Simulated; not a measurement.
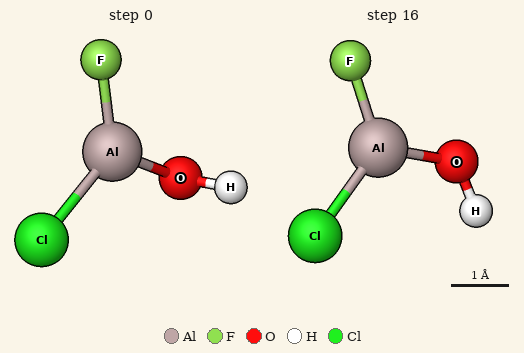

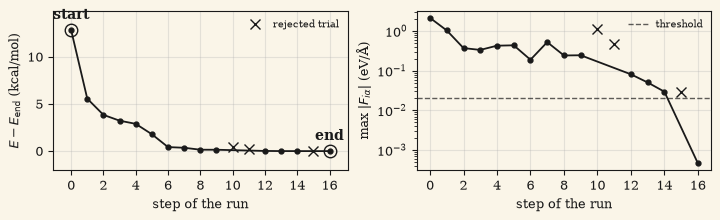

First and last geometry of a relaxation of AlHOClF, with the history of the run. The picture is a ball-and-stick view, seen from a free direction.

The run prepares the start of a later molecular dynamics calculation, from a guessed geometry.

Method: RKS PBE0-D4/def2-mTZVP.

The input:
```yaml
crystal:
  periodic: [false, false, false]
  atoms:
    - { symbol: Al, position_ang: [0.0, 0.0, 0.0] }
    - { symbol: F, position_ang: [0.0, 0.0, 1.69] }
    - { symbol: O, position_ang: [1.5415, 0.0, -0.89] }
    - { symbol: H, position_ang: [1.8414, -0.9519, -1.0449] }
    - { symbol: Cl, position_ang: [-1.9312, 0.0, -1.115] }
basis:
  gaussian: { orbitals: def2-mTZVP }
hamiltonian:
  xc: pbe0
  dispersion: d4
relax:
  f_tol: 0.02
  max_steps: 40
```

Launched with:
```bash
dft run input.yaml --threads 1 --pin off --max-ram 2048MiB --backend cpu --events-out ev --progress --plain --runs-dir out
```

Question: What do the curves and the structures tell?

Answer: It converged. Over 13 accepted moves (16 points after the start) the energy falls by 12.8 kcal/mol. Largest force component: 2.1 eV/Å at the start, 0.00047 eV/Å at the end. The line search rejected the trial steps at points 10, 11, 15 of the run, counted from 0. The atom that moves furthest after the best rigid fit is H4 (0.58 Å). Largest moves by element: H 0.58 Å, O 0.54 Å, Cl 0.24 Å, F 0.24 Å, Al 0.12 Å. Among the contacts that change: Al1–Cl5 2.230 → 2.082 Å, Al1–O3 1.780 → 1.680 Å, Al1–F2 1.690 → 1.637 Å, O3–H4 1.010 → 0.960 Å. Among the angles between lasting bonds that change: Al1–O3–H4 109.5° → 122.7°, O3–Al1–Cl5 120.0° → 123.0°. Among other motions, groups turn about Al1–O3 by about 90°. Cost: 51 s on 1 thread of Arm Neoverse V2, on a shared host, peak memory 0.16 GiB.

| step | E − E(0), kcal/mol | largest force component, eV/Å | note |
| --- | --- | --- | --- |
| 0 | 0.00 | 2.1450 |  |
| 1 | -7.28 | 1.0355 |  |
| 2 | -9.00 | 0.3719 |  |
| 3 | -9.62 | 0.3345 |  |
| 4 | -9.95 | 0.4279 |  |
| 5 | -11.06 | 0.4370 |  |
| 6 | -12.42 | 0.1892 |  |
| 7 | -12.49 | 0.5256 |  |
| 8 | -12.70 | 0.2424 |  |
| 9 | -12.70 | 0.2453 |  |
| 10 | -12.43 | 1.1523 | rejected |
| 11 | -12.65 | 0.4740 | rejected |
| 12 | -12.83 | 0.0813 |  |
| 13 | -12.84 | 0.0506 |  |
| 14 | -12.84 | 0.0296 |  |
| 15 | -12.84 | 0.0289 | rejected |
| 16 | -12.84 | 0.0005 |  |
